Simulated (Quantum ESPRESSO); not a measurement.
# The band structure of SiF

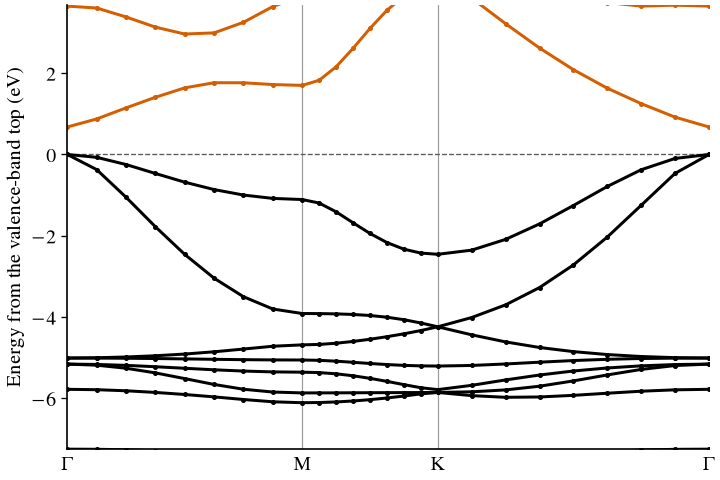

A single layer of SiF with a hexagonal cell, 4.0 Å from its lowest to its highest nuclei, with a = 3.968 Å in the plane. The plot shows bands calculated in Quantum ESPRESSO with the PBE functional (a plane-wave cutoff of 980 eV). Dots are the computed points. Zero is the top of the valence band.

Both band edges lie at Γ on this path. The gap is 0.68 eV and direct on this path, to within 0.01 eV. The top valence bands (7 of them) reach down to −6.1 eV. Gaps from PBE tend to fall short of measured ones, often by a third or more.

Measured cost of this study's runs, whether or not they are used above (Quantum ESPRESSO's pw.x, PBE, SiF, 4 atoms, cutoff 72 Ry), all on 4 MPI ranks of Arm Neoverse V2, shared host:

| run | k-mesh | wall time |
| --- | --- | --- |
| SCF | 9×9×1 | 14 s |
| bands at fixed density | – | 11 s |

Each time is that of one step. Some steps read the files of earlier runs, which need not all be listed here.

[This study's Quantum ESPRESSO runs used version 7.5.]
